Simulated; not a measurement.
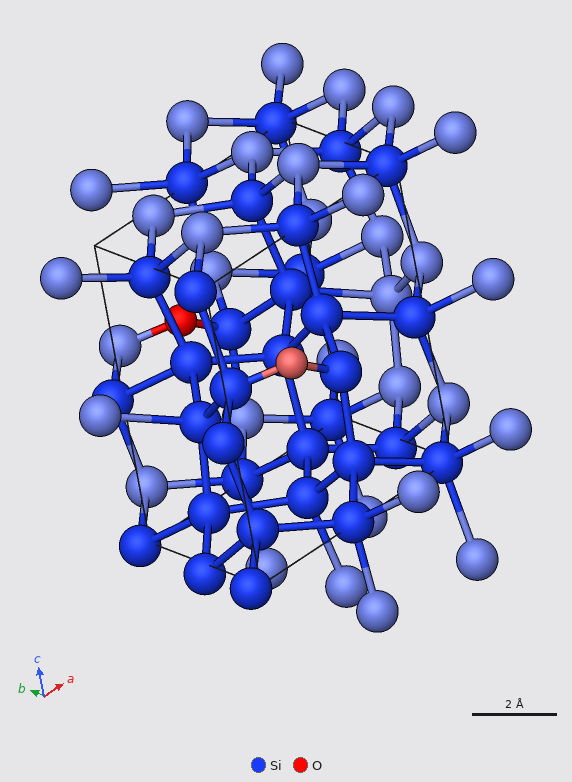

The structure as given in the input (ball-and-stick view of the cell of the calculation, seen slightly off an axis; neighbours outside the cell are drawn fainter).

## Si$_{16}$O: molecular dynamics (part 1 of 2)

- system: Si$_{16}$O (defect cell, 17 atoms in the cell)
- method: DFT PBE, scalar-relativistic, plane waves, PAW, PAW set soft_1, spin-polarised

It belongs to a series of runs on one base structure; here: dynamics from the last frame of the run before.

Input:
```yaml
accuracy: low
crystal:
  lattice:
    - [0.0, 5.43, 5.43]
    - [5.43, 0.0, 5.43]
    - [5.43, 5.43, 0.0]
  atoms:
    - { symbol: Si, position: [-0.04074868, 0.01625254, 0.00379796] }
    - { symbol: Si, position: [0.10434558, 0.14546813, 0.12246808] }
    - { symbol: Si, position: [-0.04503447, 0.01153188, 0.49594977] }
    - { symbol: Si, position: [0.09237249, 0.12586619, 0.60501844] }
    - { symbol: Si, position: [0.00524435, 0.53443303, -0.04100959] }
    - { symbol: Si, position: [0.1332992, 0.64992889, 0.09425359] }
    - { symbol: Si, position: [0.08587071, 0.46997823, 0.44539802] }
    - { symbol: Si, position: [0.17238113, 0.62947715, 0.58678784] }
    - { symbol: Si, position: [0.48016427, -0.01036118, 0.01032875] }
    - { symbol: Si, position: [0.59710638, 0.11446584, 0.14876925] }
    - { symbol: Si, position: [0.5342367, -0.05301246, 0.49973632] }
    - { symbol: Si, position: [0.5772054, 0.1168589, 0.65002887] }
    - { symbol: Si, position: [0.51759937, 0.46701342, 0.00813065] }
    - { symbol: Si, position: [0.64052705, 0.63241188, 0.09572327] }
    - { symbol: Si, position: [0.53821902, 0.48528613, 0.47567919] }
    - { symbol: Si, position: [0.68027435, 0.58673811, 0.62273369] }
    - { symbol: O, position: [0.2921368, 0.9051775, 0.63822435], spin: 1.0 }
magnetization:
  spin_polarized: true
basis:
  ecutwfc: 420.0
kpoints:
  mp_grid: { grid: [2, 2, 2] }
hamiltonian:
  xc: pbe
  pseudopotentials: { kind: paw, paw: { folder: soft_1 } }
scf:
  occupations: { method: fermi_dirac, width: 0.02 }
  lower_state_search: "off"
md:
  timestep: 1
  n_steps: 100
  ensemble: nvt_nose_hoover
  temperature: 1260.0
  initial_velocities: maxwell_boltzmann
  seed: 52241
  nose_hoover: { tau: 50.0, chain_length: 3 }
```

Command:
```bash
dft run input.yaml --threads 1 --pin off --max-ram 3072MiB --backend cpu --events-out ev --progress --plain --runs-dir out
```

The program's output:
```
Warning: md: disabling space-group detection — thermal motion breaks the input geometry's symmetry, so no spatial operation reduces the k-mesh or symmetrises the density; time reversal is kept, so that k and −k are solved as one point where they differ and the mesh holds both, and exact exchange and, on two spinor components, a DFT+U term hold to it where the run has them: on two components no moment then forms, and a state that bears one, which a typed moment (crystal.atoms[].spin; refused beside efield: under a hybrid functional) reaches, can lie lower, under hf by electronvolts; crystal.symmetry.detect: false (a key that needs symmetry detection or time reversal refuses this as the deck is read) with time_reversal: false beside it drops time reversal too
Engine: dft, aarch64-unknown-linux-gnu
Pseudopotentials: kind: paw
Pseudopotential: Si, paw, valence charge 4, recommended cutoff 420 eV (normal), [file]
Pseudopotential: O, paw, valence charge 6, recommended cutoff 420 eV (normal), [file]
Functional definition: PBE
  parameter kappa = 0.804
  parameter beta = 0.06672455060314922
  exchange = pbe_x(kappa = kappa, mu = beta*pi^2/3)
  correlation = pbe_c(beta = beta)
Crystal: 17 atoms, lattice volume = 320.206 Å³
Basis set: ecut = 420 eV, 6231 PW (Γ), exchange–correlation on 108×108×108 points (8 copies of the dense FFT grid, shifted against one another)
Bands: 53, of which v1, the nominal top of the filled ones, is band 35 counted from 1 (34 counted from 0)
Symmetry: 1 space group operations
k-points: 8
Non-local potential: Si, projectors of the file, l = 0: 2, l = 1: 2, l = 2: 1
Non-local potential: O, projectors of the file, l = 0: 2, l = 1: 2, l = 2: 1
PAW form: soft (Blöchl's): semilocal exchange-correlation on the pseudo side does not see the compensation charge
PAW one-centre angular grid: Si, 110 points (default); XC on 64 Gauss nodes
PAW one-centre angular grid: O, 110 points (default); XC on 64 Gauss nodes
Initial density: superposition of atomic densities (chi_scale 0.1, normalization cell, long waves kept (reshape's long-wave potential 0.45 eV rms))
Starting moments: Σ|m| = 1 μB on 1 of 17 sites
Initial wavefunctions: pseudopotential atomic-orbital guess
Functional: x = pbe(κ = 0.804, μ = 0.2195149727645171), c = pbe(β = 0.06672455060314922)
SCF iter   1: F=—  HF=-10741.573887 eV  |F-HF|=—  |Δ(HF+E_count)|=         —  Δρ=4.13e-2 (↑4.13e-2 ↓2.82e-2)  dr2=2.42e1  dr2_m=3.27e-1  M=0.322 μB ∫|m|=0.570 μB  β_m=0.30  ethr=3.10e-3  ⟨swp⟩=9.5  Hψ=4979  notcnv=0  defer=49
preconditioner: auto → Kerker (q_TF=auto, 2.118 Å⁻¹)  [metal: Δε(μ)=0.014 eV  Ē_g=8.156 eV  σ=0.020 eV  W_gap=0.18  n_scr=58 (ndim 8)  ℏωp=17.2 eV  f_vac=0.000  D(μ)=4.36/eV (n_scr^D=14)]
spin=Collinear: Kerker preconditioning applied to the charge; magnetization (m = ρ↑ − ρ↓) channel mixes plain (no charge-response kernel on spin).
SCF iter   2: F=—  HF=-10739.132657 eV  |F-HF|=—  |Δ(HF+E_count)|=    2.44e0  Δρ=2.31e-2 (↑2.28e-2 ↓2.31e-2)  dr2=7.57e0  dr2_m=3.70e-1  M=0.006 μB ∫|m|=0.283 μB  β_m=0.30  ethr=3.10e-3  ⟨swp⟩=2.9  Hψ=1741  notcnv=0  defer=169
preconditioner: auto → Resta (q_TF=auto, 2.118 Å⁻¹)  ε∞=5.5  [insulator: Δε(μ)=0.142 eV  Ē_g=8.077 eV  σ=0.020 eV  W_gap=0.94  n_scr=58 (ndim 8)  ℏωp=17.1 eV  f_vac=0.000  D(μ)=0.59/eV (n_scr^D=0)  ε∞_Penn≈5.5]
spin=Collinear: Resta preconditioning applied to the charge; magnetization (m = ρ↑ − ρ↓) channel mixes plain (no charge-response kernel on spin).
SCF iter   3: F=—  HF=-10738.009066 eV  |F-HF|=—  |Δ(HF+E_count)|=    1.12e0  Δρ=1.51e-2 (↑1.51e-2 ↓1.50e-2)  dr2=3.06e0  dr2_m=2.27e-1  M=0.001 μB ∫|m|=0.211 μB  β_m=0.30  ethr=3.10e-3  ⟨swp⟩=3.1  Hψ=1303  notcnv=0  defer=168
SCF iter   4: F=—  HF=-10737.291234 eV  |F-HF|=—  |Δ(HF+E_count)|=   7.18e-1  Δρ=7.73e-3 (↑7.73e-3 ↓7.19e-3)  dr2=1.47e-1  dr2_m=1.39e-1  M=0.000 μB ∫|m|=0.151 μB  β_m=0.30  ethr=3.10e-3  ⟨swp⟩=3.8  Hψ=1509  notcnv=0  defer=166
SCF iter   5: F=—  HF=-10737.312494 eV  |F-HF|=—  |Δ(HF+E_count)|=   2.13e-2  Δρ=5.93e-3 (↑5.02e-3 ↓5.93e-3)  dr2=3.72e-2  dr2_m=8.12e-2  M=-0.000 μB ∫|m|=0.117 μB  β_m=0.30  ethr=2.10e-4  ⟨swp⟩=2.9  Hψ=1391  notcnv=0  defer=166
SCF iter   6: F=—  HF=-10737.335821 eV  |F-HF|=—  |Δ(HF+E_count)|=   2.33e-2  Δρ=4.35e-3 (↑3.77e-3 ↓4.35e-3)  dr2=6.75e-3  dr2_m=4.73e-2  M=-0.000 μB ∫|m|=0.091 μB  β_m=0.30  ethr=5.32e-5  ⟨swp⟩=2.9  Hψ=1356  notcnv=0  defer=166
SCF iter   7: F=—  HF=-10737.345165 eV  |F-HF|=—  |Δ(HF+E_count)|=   9.34e-3  Δρ=3.23e-3 (↑3.23e-3 ↓2.90e-3)  dr2=7.90e-4  dr2_m=2.74e-2  M=-0.000 μB ∫|m|=0.073 μB  β_m=0.30  ethr=9.65e-6  ⟨swp⟩=2.0  Hψ=1231  notcnv=0  defer=166
SCF iter   8: F=—  HF=-10737.350491 eV  |F-HF|=—  |Δ(HF+E_count)|=   5.33e-3  Δρ=2.39e-3 (↑2.39e-3 ↓2.30e-3)  dr2=1.22e-4  dr2_m=1.61e-2  M=-0.000 μB ∫|m|=0.058 μB  β_m=0.30  ethr=1.13e-6  ⟨swp⟩=2.1  Hψ=1213  notcnv=0  defer=166
Mixer restart at iter 8: flushing history
spin-set hold released at iteration 8 (site moments contracting): the magnetisation degrees of freedom join the quasi-Newton model from the next iteration; the mixer history was flushed
SCF iter   9: F=—  HF=-10737.353348 eV  |F-HF|=—  |Δ(HF+E_count)|=   2.86e-3  Δρ=1.81e-3 (↑1.81e-3 ↓1.78e-3)  dr2=6.50e-5  dr2_m=9.46e-3  M=-0.000 μB ∫|m|=0.046 μB  β_m=0.65  ethr=1.74e-7  ⟨swp⟩=2.9  Hψ=1408  notcnv=0  defer=166
SCF iter  10: F=—  HF=-10737.357389 eV  |F-HF|=—  |Δ(HF+E_count)|=   4.04e-3  Δρ=1.37e-4 (↑1.37e-4 ↓6.80e-5)  dr2=5.83e-5  dr2_m=1.86e-5  M=-0.000 μB ∫|m|=0.005 μB  β_m=0.63  ethr=9.29e-8  ⟨swp⟩=3.8  Hψ=2078  notcnv=0  defer=166
SCF iter  11: F=—  HF=-10737.357378 eV  |F-HF|=—  |Δ(HF+E_count)|=   1.12e-5  Δρ=6.25e-5 (↑3.50e-5 ↓6.25e-5)  dr2=7.04e-6  dr2_m=5.38e-6  M=-0.000 μB ∫|m|=0.003 μB  β_m=0.67  ethr=8.32e-8  ⟨swp⟩=2.1  Hψ=1344  notcnv=0  defer=166
SCF iter  12: F=—  HF=-10737.357385 eV  |F-HF|=—  |Δ(HF+E_count)|=   6.80e-6  Δρ=2.07e-5 (↑1.95e-5 ↓2.07e-5)  dr2=2.30e-7  dr2_m=1.16e-6  M=-0.000 μB ∫|m|=0.001 μB  β_m=0.83  ethr=1.01e-8  ⟨swp⟩=2.2  Hψ=1187  notcnv=0  defer=166
iter 13 did not close the SCF: its close was put off for a magnetic moment that had not settled (scf_convergence_deferred on its scf_iter line)
SCF iter  13: F=-10737.357387 eV  HF=-10737.357387 eV  |F-HF|=1.12e-7  |Δ(HF+E_count)|=   2.01e-6  Δρ=5.49e-6 (↑4.53e-6 ↓5.49e-6)  dr2=4.36e-8  dr2_m=6.95e-8  M=-0.000 μB ∫|m|=0.000 μB  β_m=0.92  ethr=1.43e-10  ⟨swp⟩=5.0  Hψ=3076  notcnv=0
iter 14 did not close the SCF: its close was put off for a magnetic moment that had not settled (scf_convergence_deferred on its scf_iter line)
SCF iter  14: F=-10737.357387 eV  HF=-10737.357387 eV  |F-HF|=4.29e-9  |Δ(HF+E_count)|=   1.51e-7  Δρ=7.10e-7 (↑7.10e-7 ↓6.80e-7)  dr2=3.90e-9  dr2_m=9.47e-10  M=-0.000 μB ∫|m|=0.000 μB  β_m=0.96  ethr=6.23e-11  ⟨swp⟩=2.2  Hψ=2723  notcnv=0
SCF iter  15: F=-10737.357387 eV  HF=-10737.357387 eV  |F-HF|=5.46e-11  |Δ(HF+E_count)|=   6.00e-9  Δρ=8.72e-8 (↑8.72e-8 ↓7.72e-8)  dr2=1.02e-10  dr2_m=4.81e-12  M=0.000 μB ∫|m|=0.000 μB  ethr=5.57e-12  ⟨swp⟩=1.0  Hψ=2154  notcnv=0
WARN: the starting moments were not kept: the SCF closed with an absolute magnetisation of 4.3e-6 μB, where they sum to 1 μB in size (1 site). That is at most 0.1 of that sum. Measured as dr2_m measures the in/out step, that magnetisation stands 5.4e-13 eV from none, at or under the dr2_threshold of 1.0e-7 eV: it is no larger than a step whose dr2_m would equal this threshold. The system may hold no moment; this SCF shows only that its start led to no more than that. To try another start: raise the starting moments (crystal.atoms[].spin, magnetization.per_species, magnetization.initial_magnetization, or on a non-collinear deck that types none of these the spinor_matrix: blocks that start its atoms; where the total moment is fixed, keep their sum and leave initial_magnetization as it is; typed ones take the place of any that the run laid by itself, positive ones on a crystal's lanthanoids without a Hubbard term where scf.initial_density.shell_occupations: [] is typed) or, if the notice of its spin-set hold's release reads "site moments contracting" or "site moments show no strong build", lengthen the hold (scf.mixing.spin_hold: { on: { confirm: 4 } }). Each may lead to a state that holds a moment. A second SCF, from the converged charge density, with the starting moments and any scf.initial_density.shell_occupations laid on it anew, would have followed, and was not run: the deck does not ask for one (magnetization.retry_lost_moments is false, the default). To let it run, set magnetization.retry_lost_moments: true and run the deck again, where that key's refused combinations let it; where memory then withholds it, that run's warning says so.
SCF 1 converged in 15 iterations: F = -10737.357387 eV  dr2 = 1.02e-10
  greatest PAW one-centre occupation: 0.874 electrons in one spin orbital (limit 2), on the O atom at site 16 (counted from 0), in its partial waves of l = 0
md step     0: t =     0.00 fs  T =  1260.0 K  F+E_penalty+E_count = -10737.35738717 eV  E_kin = 2.605882 eV  conserved = -10734.75150559 eV  (15 SCF iters)
Initial density: handed on by an earlier stage of this run
Starting moments: Σ|m| = 1 μB on 1 of 17 sites; this step starts from the density that it was given
Initial wavefunctions: those handed on with the density
iter 1 solved again at ethr=6.34e-6 eV; its pass at ethr=3.10e-3 eV (dr2=4.44e-3 eV) is discarded
SCF iter   1: F=—  HF=-10737.376168 eV  |F-HF|=—  |Δ(HF+E_count)|=         —  Δρ=8.67e-4 (↑8.67e-4 ↓8.67e-4)  dr2=5.72e-3  dr2_m=9.80e-4  M=0.000 μB ∫|m|=0.005 μB  β_m=0.30  ethr=6.34e-6  ⟨swp⟩=6.3  Hψ=5011  notcnv=0
preconditioner: auto → Resta (q_TF=auto, 2.118 Å⁻¹)  ε∞=5.5  [insulator: Δε(μ)=0.249 eV  Ē_g=8.086 eV  σ=0.020 eV  W_gap=1.00  n_scr=58 (ndim 8)  ℏωp=17.1 eV  f_vac=0.000  D(μ)=0.05/eV (n_scr^D=0)  ε∞_Penn≈5.5]
spin=Collinear: Resta preconditioning applied to the charge; magnetization (m = ρ↑ − ρ↓) channel mixes plain (no charge-response kernel on spin).
SCF iter   2: F=—  HF=-10737.375675 eV  |F-HF|=—  |Δ(HF+E_count)|=   4.93e-4  Δρ=6.13e-4 (↑6.13e-4 ↓6.08e-4)  dr2=2.40e-3  dr2_m=5.35e-4  M=0.000 μB ∫|m|=0.004 μB  β_m=0.60  ethr=6.34e-6  ⟨swp⟩=1.0  Hψ=848  notcnv=0
[...]
the starting moments were not kept: the SCF closed with an absolute magnetisation of 1.9e-6 μB, where they sum to 1 μB in size (1 site). That is at most 0.1 of that sum. Measured as dr2_m measures the in/out step, that magnetisation stands 8.1e-13 eV from none, at or under the dr2_threshold of 1.0e-7 eV: it is no larger than a step whose dr2_m would equal this threshold.
md step     1: t =     1.00 fs  T =  1268.7 K  F+E_penalty+E_count = -10737.37555190 eV  E_kin = 2.623943 eV  conserved = -10734.75160709 eV  (7 SCF iters)
[... from here on the SCF iterations and repeated set-up lines of each step are left out, up to the last step ...]
md step     2: t =     2.00 fs  T =  1271.5 K  F+E_penalty+E_count = -10737.38129703 eV  E_kin = 2.629587 eV  conserved = -10734.75169340 eV  (7 SCF iters)
md step     3: t =     3.00 fs  T =  1267.6 K  F+E_penalty+E_count = -10737.37331507 eV  E_kin = 2.621510 eV  conserved = -10734.75175548 eV  (7 SCF iters)
md step     4: t =     4.00 fs  T =  1256.6 K  F+E_penalty+E_count = -10737.35070528 eV  E_kin = 2.598829 eV  conserved = -10734.75178248 eV  (7 SCF iters)
md step     5: t =     5.00 fs  T =  1238.4 K  F+E_penalty+E_count = -10737.31314768 eV  E_kin = 2.561256 eV  conserved = -10734.75176221 eV  (7 SCF iters)
md step     6: t =     6.00 fs  T =  1213.3 K  F+E_penalty+E_count = -10737.26109305 eV  E_kin = 2.509281 eV  conserved = -10734.75168284 eV  (7 SCF iters)
md step     7: t =     7.00 fs  T =  1181.9 K  F+E_penalty+E_count = -10737.19594231 eV  E_kin = 2.444352 eV  conserved = -10734.75153520 eV  (7 SCF iters)
md step     8: t =     8.00 fs  T =  1145.5 K  F+E_penalty+E_count = -10737.12017809 eV  E_kin = 2.369000 eV  conserved = -10734.75131604 eV  (7 SCF iters)
md step     9: t =     9.00 fs  T =  1105.7 K  F+E_penalty+E_count = -10737.03739930 eV  E_kin = 2.286863 eV  conserved = -10734.75103191 eV  (7 SCF iters)
md step    10: t =    10.00 fs  T =  1065.0 K  F+E_penalty+E_count = -10736.95220140 eV  E_kin = 2.202560 eV  conserved = -10734.75070255 eV  (7 SCF iters)
md step    11: t =    11.00 fs  T =  1025.7 K  F+E_penalty+E_count = -10736.86985375 eV  E_kin = 2.121368 eV  conserved = -10734.75036215 eV  (7 SCF iters)
md step    12: t =    12.00 fs  T =   990.6 K  F+E_penalty+E_count = -10736.79576195 eV  E_kin = 2.048682 eV  conserved = -10734.75005560 eV  (7 SCF iters)
md step    13: t =    13.00 fs  T =   961.9 K  F+E_penalty+E_count = -10736.73477130 eV  E_kin = 1.989333 eV  conserved = -10734.74982952 eV  (7 SCF iters)
md step    14: t =    14.00 fs  T =   941.4 K  F+E_penalty+E_count = -10736.69044582 eV  E_kin = 1.946876 eV  conserved = -10734.74972068 eV  (7 SCF iters)
md step    15: t =    15.00 fs  T =   929.8 K  F+E_penalty+E_count = -10736.66450884 eV  E_kin = 1.923046 eV  conserved = -10734.74974433 eV  (7 SCF iters)
md step    16: t =    16.00 fs  T =   927.2 K  F+E_penalty+E_count = -10736.65661419 eV  E_kin = 1.917539 eV  conserved = -10734.74988819 eV  (7 SCF iters)
md step    17: t =    17.00 fs  T =   932.3 K  F+E_penalty+E_count = -10736.66452585 eV  E_kin = 1.928180 eV  conserved = -10734.75011652 eV  (7 SCF iters)
md step    18: t =    18.00 fs  T =   943.6 K  F+E_penalty+E_count = -10736.68465219 eV  E_kin = 1.951452 eV  conserved = -10734.75038114 eV  (7 SCF iters)
md step    19: t =    19.00 fs  T =   958.9 K  F+E_penalty+E_count = -10736.71277197 eV  E_kin = 1.983197 eV  conserved = -10734.75063512 eV  (7 SCF iters)
md step    20: t =    20.00 fs  T =   976.4 K  F+E_penalty+E_count = -10736.74475176 eV  E_kin = 2.019330 eV  conserved = -10734.75084348 eV  (7 SCF iters)
md step    21: t =    21.00 fs  T =   994.3 K  F+E_penalty+E_count = -10736.77709419 eV  E_kin = 2.056374 eV  conserved = -10734.75098781 eV  (7 SCF iters)
md step    22: t =    22.00 fs  T =  1011.4 K  F+E_penalty+E_count = -10736.80724121 eV  E_kin = 2.091770 eV  conserved = -10734.75106524 eV  (7 SCF iters)
md step    23: t =    23.00 fs  T =  1027.0 K  F+E_penalty+E_count = -10736.83364035 eV  E_kin = 2.123946 eV  conserved = -10734.75108429 eV  (7 SCF iters)
md step    24: t =    24.00 fs  T =  1040.6 K  F+E_penalty+E_count = -10736.85563605 eV  E_kin = 2.152220 eV  conserved = -10734.75105950 eV  (7 SCF iters)
md step    25: t =    25.00 fs  T =  1052.4 K  F+E_penalty+E_count = -10736.87326427 eV  E_kin = 2.176595 eV  conserved = -10734.75100693 eV  (7 SCF iters)
md step    26: t =    26.00 fs  T =  1062.6 K  F+E_penalty+E_count = -10736.88701822 eV  E_kin = 2.197539 eV  conserved = -10734.75094094 eV  (7 SCF iters)
md step    27: t =    27.00 fs  T =  1071.4 K  F+E_penalty+E_count = -10736.89763073 eV  E_kin = 2.215762 eV  conserved = -10734.75087236 eV  (7 SCF iters)
md step    28: t =    28.00 fs  T =  1079.2 K  F+E_penalty+E_count = -10736.90589628 eV  E_kin = 2.232042 eV  conserved = -10734.75080937 eV  (7 SCF iters)
md step    29: t =    29.00 fs  T =  1086.5 K  F+E_penalty+E_count = -10736.91253973 eV  E_kin = 2.247094 eV  conserved = -10734.75075746 eV  (8 SCF iters)
md step    30: t =    30.00 fs  T =  1093.5 K  F+E_penalty+E_count = -10736.91812854 eV  E_kin = 2.261479 eV  conserved = -10734.75071948 eV  (7 SCF iters)
md step    31: t =    31.00 fs  T =  1100.3 K  F+E_penalty+E_count = -10736.92302159 eV  E_kin = 2.275556 eV  conserved = -10734.75069646 eV  (7 SCF iters)
md step    32: t =    32.00 fs  T =  1107.0 K  F+E_penalty+E_count = -10736.92734736 eV  E_kin = 2.289455 eV  conserved = -10734.75068782 eV  (7 SCF iters)
md step    33: t =    33.00 fs  T =  1113.6 K  F+E_penalty+E_count = -10736.93100532 eV  E_kin = 2.303076 eV  conserved = -10734.75069195 eV  (7 SCF iters)
md step    34: t =    34.00 fs  T =  1119.9 K  F+E_penalty+E_count = -10736.93368661 eV  E_kin = 2.316114 eV  conserved = -10734.75070626 eV  (7 SCF iters)
md step    35: t =    35.00 fs  T =  1125.7 K  F+E_penalty+E_count = -10736.93491164 eV  E_kin = 2.328093 eV  conserved = -10734.75072713 eV  (7 SCF iters)
```

Time and hardware: the PBE dynamics run behind this (17 atoms in its input) took 26 min of wall time on one thread of Arm Neoverse V1, with a peak memory of 0.65 GiB. The host was shared with other jobs. The program was a development build.
